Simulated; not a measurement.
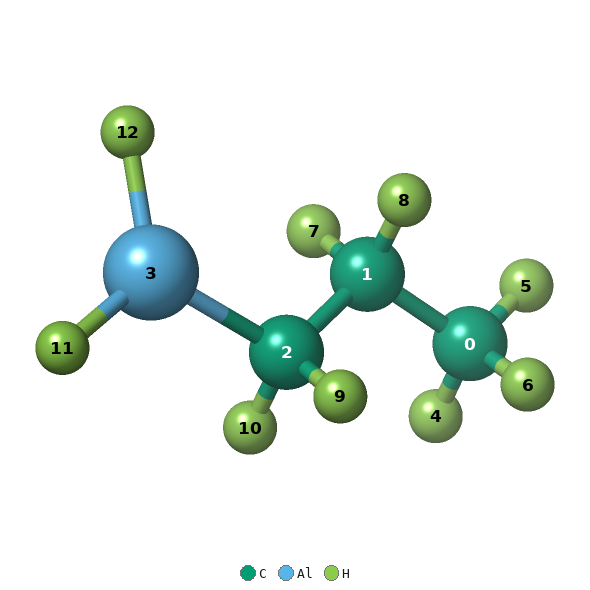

Starting geometry of the run. Atoms are numbered from 0, in the order of the input.

Input:

```yaml
crystal:
  periodic: [false, false, false]
  atoms:
    - {symbol: C, position_ang: [-0.935537, 1.364844, -1.007583]}
    - {symbol: C, position_ang: [-0.455613, 0.558470, 0.188856]}
    - {symbol: C, position_ang: [0.479409, -0.589001, -0.188586]}
    - {symbol: Al, position_ang: [1.160344, -1.698900, 1.273011]}
    - {symbol: H, position_ang: [-1.478119, 0.729643, -1.713666]}
    - {symbol: H, position_ang: [-1.601969, 2.178255, -0.708163]}
    - {symbol: H, position_ang: [-0.090838, 1.804406, -1.545810]}
    - {symbol: H, position_ang: [-1.324014, 0.166323, 0.730467]}
    - {symbol: H, position_ang: [0.046357, 1.228094, 0.896566]}
    - {symbol: H, position_ang: [1.347404, -0.200684, -0.742321]}
    - {symbol: H, position_ang: [-0.015760, -1.256705, -0.909526]}
    - {symbol: H, position_ang: [2.135399, -2.916606, 0.958132]}
    - {symbol: H, position_ang: [0.753335, -1.402840, 2.783422]}
basis:
  gaussian: {orbitals: def2-SVP}
hamiltonian: {xc: {name: revPBE}}
md: {timestep: 0.5 fs, n_steps: 20, ensemble: nvt_langevin, temperature: 500, initial_velocities: maxwell_boltzmann, friction: 0.01, seed: 997}
```

Command:

```sh
dft run in.yaml --threads 4 --pin off --events-out ev --progress --plain --max-ram 10444MiB
```

Result (its end):

```
mean field -9846.96985676 eV, -361.8694677199 hartree, gradient 2.1e-5 eV, S^2 0.000000; 1 other end points of the search recorded, 0 dependent functions left out
the calculation of the forces begins
reference -9846.96990847 eV, -361.8694696205 hartree; 20, 20 occupied and 85, 85 virtual orbitals, 1189 factors
md step    20: t =    10.00 fs  T =   217.7 K  F+E_penalty+E_count = -9846.96985676 eV  E_kin = 0.365827 eV  (28 SCF iters)
Total energy: -9846.96990847 eV, -361.8694696205 hartree
Atom 0 at    -0.955361     1.366858    -0.963666 Å, force    -0.294151    -1.264466     0.874764 eV/Å
Atom 1 at    -0.401706     0.551723     0.185145 Å, force    -1.093989     0.796223     0.897877 eV/Å
Atom 2 at     0.460614    -0.557656    -0.246729 Å, force     1.197512    -2.412334     0.208176 eV/Å
Atom 3 at     1.145333    -1.692946     1.267544 Å, force     0.576683    -0.042992     0.096314 eV/Å
Atom 4 at    -1.447776     0.765258    -1.709475 Å, force    -0.172356    -0.912503    -0.830932 eV/Å
Atom 5 at    -1.701928     2.052250    -0.692621 Å, force    -1.484727     1.656995     0.951716 eV/Å
Atom 6 at    -0.175320     1.901836    -1.388446 Å, force     2.006062     1.452840    -1.525401 eV/Å
Atom 7 at    -1.262739     0.155573     0.762009 Å, force    -0.056284    -0.000637     0.291103 eV/Å
Atom 8 at     0.212951     1.156618     0.914348 Å, force    -0.595956     0.164774    -0.362883 eV/Å
Atom 9 at     1.326295    -0.204268    -0.832312 Å, force     0.405750     0.065124    -0.158063 eV/Å
Atom 10 at     0.009093    -1.353976    -0.907204 Å, force    -0.222420     0.497176     0.056656 eV/Å
Atom 11 at     2.077357    -2.931907     0.855988 Å, force    -0.021942    -0.158073    -0.076074 eV/Å
Atom 12 at     1.050106    -1.503751     2.897796 Å, force    -0.244182     0.157872    -0.423252 eV/Å
Dipole moment:    -0.165902     0.145729    -0.129259 e Å
```

The run converged.

The run behind this (13 atoms in its input) took 15 s of wall time on 4 threads of Intel Xeon Platinum 8488C. The host was shared, and the program was a development build.
